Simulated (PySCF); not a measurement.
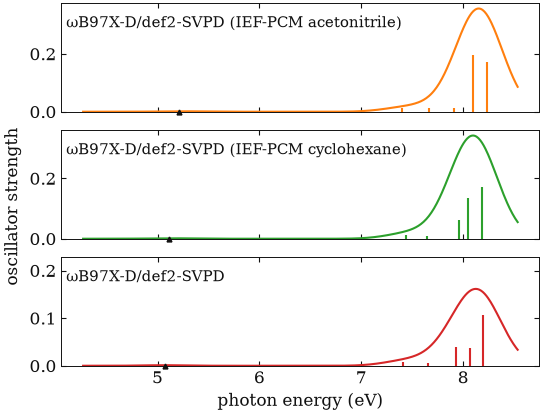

Vertical TDDFT spectra of C₃H₄N₂, SMILES C=NCC#N at one geometry and several levels (PySCF, at a PBE0-D3(BJ)/def2-SVP geometry (no frequency check)); sticks with Gaussians of 1/e half-width 0.30 eV, the triangle marks S1, which has the same leading orbital pair at all these levels. Only the lowest states were computed, so the high end is incomplete.

### Order the levels by their S1 energy.

From lowest to highest: ωB97X-D/def2-SVPD 5.07 eV, ωB97X-D/def2-SVPD (IEF-PCM cyclohexane) 5.11 eV, ωB97X-D/def2-SVPD (IEF-PCM acetonitrile) 5.21 eV; a spread of 0.14 eV.

Caveats, for all or some of the runs: core orbitals are frozen in the response; one conformer of a flexible molecule.

Timing: 3 timed runs behind this (TDDFT wB97X-D/def2-SVPD; inputs of 9 atoms) took 11 to 16 s of wall time each, on one thread of Intel Xeon Platinum 8259CL. The hosts were shared with other jobs, which can slow a run.
